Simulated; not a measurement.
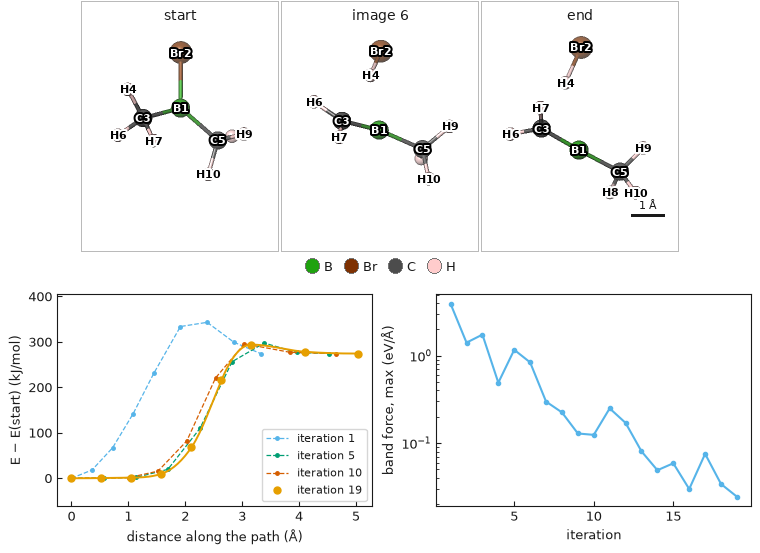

NEB run on C2H6BBr. Images are numbered from 0 (start) to 8 (end). The plot follows the band through its iterations. A ball-and-stick model, seen at a tilt.

Computed with RKS PBE0-D4/def2-SVP. Settings: 7 movable images; climbing image; force threshold 0.03 eV/Å; iteration limit 60; starting path through a guess of the saddle point.

> How did the profile develop, and is the result final?

The result is final at these settings. The band converged in 19 iterations. The largest component of the band force went from 3.9 to 0.024 eV/Å. The climbing image converged on the top of the path. Its vibrational analysis gives one imaginary mode (365i cm⁻¹), as a transition state must have. The first iteration put the highest image at 343.1 kJ/mol. The energy climbs by 294.1 kJ/mol to image 6 and then falls by 19.6 kJ/mol, so the end point sits at +274.5 kJ/mol.

Cost: 4.6 min on 2 threads of Arm Neoverse V2, on a shared host, peak memory 0.25 GiB.
